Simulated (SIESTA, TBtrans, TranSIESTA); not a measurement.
# Transport through Au(111) with the stacking steps -, first of a series, part 3 of 4

How does the conductance change along a series of junctions, the first being Au(111) with the stacking steps -? The current runs along the third cell vector; the first and last atoms are layers of the leads.

SIESTA 5.4.2, TranSIESTA 5.4.2 and TBtrans 5.4.2; PBE, numerical atomic orbitals (DZP), PseudoDojo norm-conserving files converted to PSML; Green functions with half-infinite leads (the session's first sound run).

So far, transmission at the Fermi level: step 4 (T(E) at 0 V, 14 atoms, case reversed stacking steps 1) 0.764; step 6 (16 atoms, case reversed stacking steps 2) 0.795; step 8 (15 atoms, case reversed stacking steps 3) 0.795.

## 9. The junction at zero bias, 17 atoms, case reversed stacking steps 4

This step: PBE, numerical atomic orbitals (DZP), PseudoDojo norm-conserving files converted to PSML; open system by non-equilibrium Green functions (TranSIESTA 5.4.2).

System of this step: Au(111) with the stacking steps - - - -. The cell holds 17 atoms: 17 Au. Its edges and angles: a = 2.949 Å, b = 2.949 Å, c = 40.928 Å, α = 90.0°, β = 90.0°, γ = 60.0°. Regions: left electrode layer, 3 atoms (3 Au); scattering region, 11 atoms (11 Au); right electrode layer, 3 atoms (3 Au). The structure's axis is c.

Changed here: reversed stacking steps 4.

The input, DEV.fdf:

```
SystemLabel DEV
NumberOfAtoms 17
NumberOfSpecies 1
%block ChemicalSpeciesLabel
  1 79 Au
%endblock ChemicalSpeciesLabel
LatticeConstant 1.0 Ang
%block LatticeVectors
  2.948635 0.000000 0.000000
  1.474318 2.553593 0.000000
  0.000000 0.000000 40.928361
%endblock LatticeVectors
AtomicCoordinatesFormat Ang
%block AtomicCoordinatesAndAtomicSpecies
  0.000000 0.000000 1.203775 1
  1.474318 0.851198 3.611326 1
  2.948635 1.702395 6.018877 1
  0.000000 0.000000 8.426427 1
  1.474318 0.851198 10.833978 1
  2.948635 1.702395 13.241528 1
  1.474318 0.851198 15.649079 1
  0.000000 0.000000 18.056630 1
  2.948635 1.702395 20.464180 1
  1.474318 0.851198 22.871731 1
  2.948635 1.702395 25.279282 1
  0.000000 0.000000 27.686832 1
  1.474318 0.851198 30.094383 1
  2.948635 1.702395 32.501933 1
  0.000000 0.000000 34.909484 1
  1.474318 0.851198 37.317035 1
  2.948635 1.702395 39.724585 1
%endblock AtomicCoordinatesAndAtomicSpecies
XC.Functional GGA
XC.Authors PBE
PAO.BasisSize DZP
PAO.EnergyShift 0.01 Ry
PAO.SplitNorm 0.15
Mesh.Cutoff 300 Ry
ElectronicTemperature 300 K
Spin non-polarized
MaxSCFIterations 200
SCF.MustConverge true
SCF.DM.Tolerance 0.002
SCF.H.Tolerance 0.03 eV
TS.SCF.DM.Tolerance 0.0001
TS.SCF.H.Tolerance 2.205e-04 Ry
SCF.Mixer.Method Pulay
SCF.Mixer.Weight 0.05
SCF.Mixer.History 10
WriteMullikenPop 1
%block kgrid.MonkhorstPack
  10 0 0 0.0
  0 10 0 0.0
  0 0 2 0.0
%endblock kgrid.MonkhorstPack
%block TS.Elecs
  Left
  Right
%endblock TS.Elecs
%block TS.Elec.Left
  HS ELEC.TSHS
  DM-init bulk
  chemical-potential Left
  semi-inf-direction -A3
  electrode-position 1
  bulk true
  Eta 0.0001 eV
  Out-of-core true
  tbt.Out-of-core false
%endblock TS.Elec.Left
%block TS.Elec.Right
  HS ELEC.TSHS
  DM-init bulk
  chemical-potential Right
  semi-inf-direction +A3
  electrode-position end -1
  bulk true
  Eta 0.0001 eV
  Out-of-core true
  tbt.Out-of-core false
%endblock TS.Elec.Right
%block TS.ChemPots
  Left
  Right
%endblock TS.ChemPots
%block TS.ChemPot.Left
  mu V/2
  contour.eq
    begin
      C-Left
      T-Left
    end
%endblock TS.ChemPot.Left
%block TS.Contour.C-Left
  part circle
  from -130.0 eV + V/2 to -10 kT + V/2
  points 40
  method g-legendre
%endblock TS.Contour.C-Left
%block TS.Contour.T-Left
  part tail
  from prev to inf
  points 10
  method g-fermi
%endblock TS.Contour.T-Left
%block TS.ChemPot.Right
  mu -V/2
  contour.eq
    begin
      C-Right
      T-Right
    end
%endblock TS.ChemPot.Right
%block TS.Contour.C-Right
  part circle
  from -130.0 eV - V/2 to -10 kT - V/2
  points 40
  method g-legendre
%endblock TS.Contour.C-Right
%block TS.Contour.T-Right
  part tail
  from prev to inf
  points 10
  method g-fermi
%endblock TS.Contour.T-Right
TS.Elecs.Neglect.Principal true
TS.Contours.Eq.Pole 2.5 eV
%block TS.Contours.nEq
  neq
%endblock TS.Contours.nEq
%block TS.Contour.nEq.neq
  part line
  from -|V|/2 - 5 kT to |V|/2 + 5 kT
  delta 0.02 eV
  method mid-rule
%endblock TS.Contour.nEq.neq
Diag.ParallelOverK true
SaveElectrostaticPotential true
DM.UseSaveDM true
SolutionMethod transiesta
TS.Voltage 0 eV
TS.SCF.dQ.Converge false
TS.Contours.nEq.Eta 0.005 eV
```

Launch:

```sh
OMP_NUM_THREADS=1 mpirun -n 4 siesta DEV.fdf > s3.scf0.out
```

The program printed:

```text
[...]
initatomlists: Number of atoms, orbitals, and projectors:     17   323   425
siesta: k-grid: Number of k-points = 116
ts: Voltage                                         =    0.0000 Volts
Attempting to read DM, EDM from TSDE file... Failed...
Attempting to read DM from file... Failed...
InitMesh: MESH = 30 x 30 x 432 = 388800
[...]
iscf     Eharris(eV)        E_KS(eV)     FreeEng(eV)     dDmax    Ef(eV) dHmax(eV)
[...]
ts-scf:    9   -75864.719091   -75864.723894   -75864.723894  0.000112 -2.867913  0.007084
[...]
ts-scf:   11   -75864.719925   -75864.720986   -75864.720986  0.000111 -2.867913  0.003238
ts-q:   208.577    56.579     0.422    56.579     0.422  0.913E-03
ts-scf:   12   -75864.720885   -75864.720924   -75864.720924  0.000031 -2.867913  0.002412
[...]
SCF Convergence by DM+H criterion
max |DM_out - DM_in|         :     0.0000312831
max |H_out - H_in|      (eV) :     0.0024117545
     Q(TS) - Q(dev)          :     0.0009132358
SCF cycle converged after 12 iterations
Total charge                  [Q]  :    323.00091
Excess charge                [dQ]  :  9.13236E-04
siesta:         Total =  -68535.092156
siesta:         Fermi =      -2.867913
Job completed
```

The job ended after 2 min (4 MPI ranks of Arm Neoverse V2, shared host; peak memory 0.86 GiB).

The open region is not held to a fixed charge; it ends 9.1e-4 electron over neutrality, which is small.

## 10. T(E) at 0 V, 17 atoms, case reversed stacking steps 4

This step: PBE, numerical atomic orbitals (DZP), PseudoDojo norm-conserving files converted to PSML; open system by non-equilibrium Green functions (TBtrans 5.4.2).

The input, TBT.fdf:

```
TS.Voltage 0 eV
%block TBT.k
  18 0 0 0.0
  0 18 0 0.0
  0 0 1 0.0
%endblock TBT.k
%block TBT.Contour.line
  from -1.02 eV to 1.02 eV
  delta 0.04 eV
  method mid-rule
%endblock TBT.Contour.line
TBT.T.Bulk true
TBT.DOS.Gf true
TBT.T.Eig 0
TBT.Elecs.Eta 0.0001 eV
%include DEV.fdf
```

Launch:

```sh
OMP_NUM_THREADS=1 mpirun -n 4 tbtrans TBT.fdf > s3.tbt0.out
```

The program printed:

```text
[set-up: chosen lines alone; mixer, timer, moment and ruler lines and repeats of a warning are left out throughout]
                           *  WELCOME TO TBtrans  *
reinit: Reading from file TBT.fdf
reinit: System Label: DEV
tbt: Number of transport k-points = 164
tbt: Electronic temperature (reference)             =  300.0000 K
tbt: No applied bias
tbt:           >> Electrodes <<
tbt: >> Left
tbt:   Chemical shift                               =    0.000000 eV
tbt:   Electronic temperature                       =  300.000000 K
[...]
tbt:   Electronic temperature                       =  300.000000 K
tbt:   Electrode self-energy imaginary Eta          =  0.1000E-03 eV
ts:              >> TBtrans contour <<
 Left principal cell is perfect!
 Right principal cell is perfect!
Region (11): [A]-device
  [ 4 -- 14 ]
  [ 1 -- 3 ]
  [ 4 -- 5 ]
  [ 15 -- 17 ]
  [ 13 -- 14 ]
Region (7): [TRI] device region
tbt: [memory] sum of electrode and sparse: 4.142 MB
tbt: Estimated file size of DEV.TBT.nc: 10.410 MB
[...]
Currents (ensure entire Fermi function window):
Left -> Right, V [V] / I [A]:  0.00000     V /  0.00000     A
Left -> Right, V [V] / P [W]:  0.00000     V /  0.00000     W
```

Wall time 44 s (4 MPI ranks); peak memory 0.19 GiB.

One spin. Table of transmission by energy, zero at the Fermi level:

```
energy (eV)  transmission
     -1.000         0.620
     -0.800         0.652
     -0.600         0.652
     -0.400         0.660
     -0.200         0.811
      0.000         0.774
      0.200         0.776
      0.400         0.796
      0.600         0.841
      0.800         0.869
      1.000         0.871
```

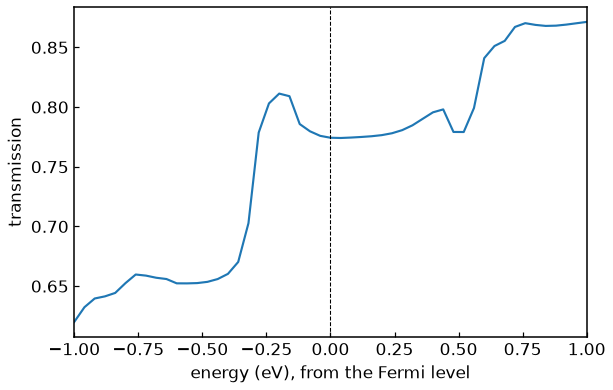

Transmission, plotted against energy.

The conductance is 0.775 G0, 1.5 % over that of the case reversed stacking steps 1. Per area that is a resistance of 0.00125 Ω µm², or 0.0467 fΩ m² once the contact resistance of the lead's 0.8054 channels (thermal mean) is taken off.

## 11. Self-consistent junction, 0 V, 19 atoms, case reversed stacking steps 5

This step: PBE, numerical atomic orbitals (DZP), PseudoDojo norm-conserving files converted to PSML; open system by non-equilibrium Green functions (TranSIESTA 5.4.2).

System of this step: Au(111) with the stacking steps - - - - -. The cell holds 19 atoms: 19 Au. Cell: a = 2.949 Å, b = 2.949 Å, c = 45.743 Å, α = 90.0°, β = 90.0°, γ = 60.0°. Regions: left electrode layer, 3 atoms (3 Au); scattering region, 13 atoms (13 Au); right electrode layer, 3 atoms (3 Au). The structure's axis is c.

Changed here: reversed stacking steps 5.

Changes to DEV.fdf since step 9:

```diff
@@ -1,3 +1,3 @@
 SystemLabel DEV
-NumberOfAtoms 17
+NumberOfAtoms 19
 NumberOfSpecies 1
@@ -10,3 +10,3 @@
   1.474318 2.553593 0.000000
-  0.000000 0.000000 40.928361
+  0.000000 0.000000 45.743462
 %endblock LatticeVectors
@@ -24,9 +24,11 @@
   1.474318 0.851198 22.871731 1
-  2.948635 1.702395 25.279282 1
-  0.000000 0.000000 27.686832 1
-  1.474318 0.851198 30.094383 1
-  2.948635 1.702395 32.501933 1
-  0.000000 0.000000 34.909484 1
-  1.474318 0.851198 37.317035 1
-  2.948635 1.702395 39.724585 1
+  0.000000 0.000000 25.279282 1
+  1.474318 0.851198 27.686832 1
+  2.948635 1.702395 30.094383 1
+  0.000000 0.000000 32.501933 1
+  1.474318 0.851198 34.909484 1
+  2.948635 1.702395 37.317035 1
+  0.000000 0.000000 39.724585 1
+  1.474318 0.851198 42.132136 1
+  2.948635 1.702395 44.539687 1
 %endblock AtomicCoordinatesAndAtomicSpecies
```

Launch:

```sh
OMP_NUM_THREADS=1 mpirun -n 4 siesta DEV.fdf > s4.scf0.out
```

The program printed:

```text
[...]
initatomlists: Number of atoms, orbitals, and projectors:     19   361   475
siesta: k-grid: Number of k-points = 116
ts: Voltage                                         =    0.0000 Volts
Attempting to read DM, EDM from TSDE file... Failed...
Attempting to read DM from file... Failed...
InitMesh: MESH = 30 x 30 x 480 = 432000
[...]
iscf     Eharris(eV)        E_KS(eV)     FreeEng(eV)     dDmax    Ef(eV) dHmax(eV)
[...]
ts-scf:   11   -83927.682984   -83927.682749   -83927.682749  0.000354 -2.847017  0.011516
[...]
ts-scf:   13   -83927.687295   -83927.685370   -83927.685370  0.000131 -2.847017  0.002594
ts-q:   246.578    56.579     0.423    56.579     0.423  0.292E-02
ts-scf:   14   -83927.685983   -83927.685677   -83927.685677  0.000015 -2.847017  0.002449
[...]
SCF Convergence by DM+H criterion
max |DM_out - DM_in|         :     0.0000151397
max |H_out - H_in|      (eV) :     0.0024493440
     Q(TS) - Q(dev)          :     0.0029243671
SCF cycle converged after 14 iterations
Total charge                  [Q]  :    361.00292
Excess charge                [dQ]  :  2.92437E-03
siesta:         Total =  -76598.056910
siesta:         Fermi =      -2.847017
Job completed
```

Elapsed: 2.4 min, on 4 MPI ranks; peak memory 0.9 GiB.

The open region is not held to a fixed charge; it ends 0.0029 electron over neutrality, which is small.

## 12. Transmission at zero bias, 19 atoms, case reversed stacking steps 5

This step: PBE, numerical atomic orbitals (DZP), PseudoDojo norm-conserving files converted to PSML; open system by non-equilibrium Green functions (TBtrans 5.4.2).

TBT.fdf is that of step 10.

Launch:

```sh
OMP_NUM_THREADS=1 mpirun -n 4 tbtrans TBT.fdf > s4.tbt0.out
```

The program printed:

```text
[set-up: chosen lines alone; mixer, timer, moment and ruler lines and repeats of a warning are left out throughout]
                           *  WELCOME TO TBtrans  *
reinit: Reading from file TBT.fdf
reinit: System Label: DEV
tbt: Number of transport k-points = 164
tbt: Electronic temperature (reference)             =  300.0000 K
tbt: No applied bias
tbt:           >> Electrodes <<
tbt: >> Left
tbt:   Chemical shift                               =    0.000000 eV
tbt:   Electronic temperature                       =  300.000000 K
[...]
tbt:   Electronic temperature                       =  300.000000 K
tbt:   Electrode self-energy imaginary Eta          =  0.1000E-03 eV
ts:              >> TBtrans contour <<
 Left principal cell is perfect!
 Right principal cell is perfect!
Region (13): [A]-device
  [ 4 -- 16 ]
  [ 1 -- 3 ]
  [ 4 -- 5 ]
  [ 17 -- 19 ]
  [ 15 -- 16 ]
Region (8): [TRI] device region
tbt: [memory] sum of electrode and sparse: 4.537 MB
tbt: Estimated file size of DEV.TBT.nc: 11.623 MB
[...]
Currents (ensure entire Fermi function window):
Left -> Right, V [V] / I [A]:  0.00000     V /  0.00000     A
Left -> Right, V [V] / P [W]:  0.00000     V /  0.00000     W
```

Elapsed: 44 s, on 4 MPI ranks; peak memory 0.22 GiB.

One spin. Transmission against energy, zero at the Fermi level:

```
energy (eV)  transmission
     -1.000         0.637
     -0.840         0.653
     -0.680         0.646
     -0.520         0.657
     -0.400         0.664
     -0.280         0.801
     -0.240         0.801
     -0.080         0.766
      0.000         0.772
      0.080         0.775
      0.240         0.794
      0.280         0.798
      0.400         0.787
      0.520         0.775
      0.680         0.852
      0.840         0.868
      1.000         0.876
```

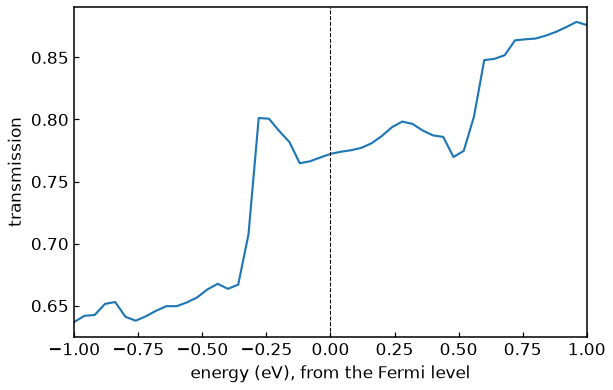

Transmission against energy.

The conductance is 0.772 G0, 1.0 % over that of the case reversed stacking steps 1. By hand: Mott's formula S = −(π²k²T/3e) d ln T/dE has the factor 7.33 µV/K × eV at 300 K; T(−0.05 eV) = 0.7686 and T(+0.05 eV) = 0.7743 give a slope of 0.0740 per eV and S ≈ -0.542 µV/K, against -0.456 from the full integral. Per area that is a resistance of 0.00126 Ω µm², or 0.0524 fΩ m² once the contact resistance of the lead's 0.8054 channels (thermal mean) is taken off.

## 13. The junction at zero bias, 20 atoms, case reversed stacking steps 7

This step: PBE, numerical atomic orbitals (DZP), PseudoDojo norm-conserving files converted to PSML; open system by non-equilibrium Green functions (TranSIESTA 5.4.2).

System of this step: Au(111) with the stacking steps - - - - - - -. The cell holds 20 atoms: 20 Au. Its edges and angles: a = 2.949 Å, b = 2.949 Å, c = 48.151 Å, α = 90.0°, β = 90.0°, γ = 60.0°. Regions: left electrode layer, 3 atoms (3 Au); scattering region, 14 atoms (14 Au); right electrode layer, 3 atoms (3 Au). The structure's axis is c.

Changed here: reversed stacking steps 7.

Changes to DEV.fdf since step 11:

```diff
@@ -1,3 +1,3 @@
 SystemLabel DEV
-NumberOfAtoms 19
+NumberOfAtoms 20
 NumberOfSpecies 1
@@ -10,3 +10,3 @@
   1.474318 2.553593 0.000000
-  0.000000 0.000000 45.743462
+  0.000000 0.000000 48.151012
 %endblock LatticeVectors
@@ -25,10 +25,11 @@
   0.000000 0.000000 25.279282 1
-  1.474318 0.851198 27.686832 1
-  2.948635 1.702395 30.094383 1
-  0.000000 0.000000 32.501933 1
-  1.474318 0.851198 34.909484 1
-  2.948635 1.702395 37.317035 1
-  0.000000 0.000000 39.724585 1
-  1.474318 0.851198 42.132136 1
-  2.948635 1.702395 44.539687 1
+  2.948635 1.702395 27.686832 1
+  1.474318 0.851198 30.094383 1
+  2.948635 1.702395 32.501933 1
+  0.000000 0.000000 34.909484 1
+  1.474318 0.851198 37.317035 1
+  2.948635 1.702395 39.724585 1
+  0.000000 0.000000 42.132136 1
+  1.474318 0.851198 44.539687 1
+  2.948635 1.702395 46.947237 1
 %endblock AtomicCoordinatesAndAtomicSpecies
```

Launch:

```sh
OMP_NUM_THREADS=1 mpirun -n 4 siesta DEV.fdf > s5.scf0.out
```

The program printed:

```text
[...]
initatomlists: Number of atoms, orbitals, and projectors:     20   380   500
siesta: k-grid: Number of k-points = 116
ts: Voltage                                         =    0.0000 Volts
Attempting to read DM, EDM from TSDE file... Failed...
Attempting to read DM from file... Failed...
InitMesh: MESH = 30 x 30 x 512 = 460800
[...]
iscf     Eharris(eV)        E_KS(eV)     FreeEng(eV)     dDmax    Ef(eV) dHmax(eV)
[...]
ts-scf:   11   -87959.149755   -87959.150155   -87959.150155  0.000143 -2.859721  0.013003
[...]
ts-scf:   13   -87959.152314   -87959.151491   -87959.151491  0.000095 -2.859721  0.003623
ts-q:   265.578    56.579     0.423    56.579     0.422  0.190E-02
ts-scf:   14   -87959.153496   -87959.152469   -87959.152469  0.000046 -2.859721  0.001741
[...]
SCF Convergence by DM+H criterion
max |DM_out - DM_in|         :     0.0000459979
max |H_out - H_in|      (eV) :     0.0017409634
     Q(TS) - Q(dev)          :     0.0019030944
SCF cycle converged after 14 iterations
Total charge                  [Q]  :    380.00190
Excess charge                [dQ]  :  1.90309E-03
siesta:         Total =  -80629.523701
siesta:         Fermi =      -2.859721
Job completed
```

Wall time 2.8 min (4 MPI ranks); peak memory 0.92 GiB.

The open region is not held to a fixed charge; it ends 0.0019 electron over neutrality, which is small.

## 14. Transmission at zero bias, 20 atoms, case reversed stacking steps 7

This step: PBE, numerical atomic orbitals (DZP), PseudoDojo norm-conserving files converted to PSML; open system by non-equilibrium Green functions (TBtrans 5.4.2).

TBT.fdf is that of step 12.

Launch:

```sh
OMP_NUM_THREADS=1 mpirun -n 4 tbtrans TBT.fdf > s5.tbt0.out
```

The program printed:

```text
[set-up: chosen lines alone; mixer, timer, moment and ruler lines and repeats of a warning are left out throughout]
                           *  WELCOME TO TBtrans  *
reinit: Reading from file TBT.fdf
reinit: System Label: DEV
tbt: Number of transport k-points = 164
tbt: Electronic temperature (reference)             =  300.0000 K
tbt: No applied bias
tbt:           >> Electrodes <<
tbt: >> Left
tbt:   Chemical shift                               =    0.000000 eV
tbt:   Electronic temperature                       =  300.000000 K
[...]
tbt:   Electronic temperature                       =  300.000000 K
tbt:   Electrode self-energy imaginary Eta          =  0.1000E-03 eV
ts:              >> TBtrans contour <<
 Left principal cell is perfect!
 Right principal cell is perfect!
Region (14): [A]-device
  [ 4 -- 17 ]
  [ 1 -- 3 ]
  [ 4 -- 5 ]
  [ 18 -- 20 ]
  [ 16 -- 17 ]
Region (8): [TRI] device region
tbt: [memory] sum of electrode and sparse: 4.735 MB
tbt: Estimated file size of DEV.TBT.nc: 12.229 MB
[...]
Currents (ensure entire Fermi function window):
Left -> Right, V [V] / I [A]:  0.00000     V /  0.00000     A
Left -> Right, V [V] / P [W]:  0.00000     V /  0.00000     W
```

Wall time 44 s (4 MPI ranks); peak memory 0.21 GiB.

One spin. Table of transmission by energy, zero at the Fermi level:

```
energy (eV)  transmission
     -1.000         0.643
     -0.880         0.629
     -0.760         0.657
     -0.640         0.664
     -0.520         0.651
     -0.400         0.667
     -0.280         0.760
     -0.160         0.770
     -0.040         0.773
      0.000         0.780
      0.040         0.791
      0.080         0.797
      0.160         0.788
      0.280         0.780
      0.400         0.796
      0.520         0.776
      0.640         0.841
      0.760         0.868
      0.880         0.870
      1.000         0.876
```

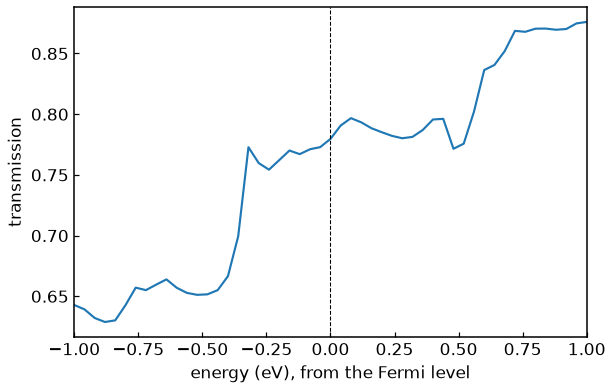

Transmission against energy.

The conductance is 0.781 G0, 2.3 % over that of the case reversed stacking steps 1. Per area that is a resistance of 0.00124 Ω µm², or 0.0373 fΩ m² once the contact resistance of the lead's 0.8054 channels (thermal mean) is taken off.

(Continued in part 4 of 4.)

[Logs are printed without paths, hosts, clocks, repeated set-up lines and the standing remarks that a program may print on its own settings, such as how far it seeks lower states.]

[Hosts, paths, dates, database ids (printed as entryN), source tags and the programs' standing remarks are cut or masked in the printed files.]

[The hand estimate by Mott's formula is printed only where it lies within 25 % of the full integral.]
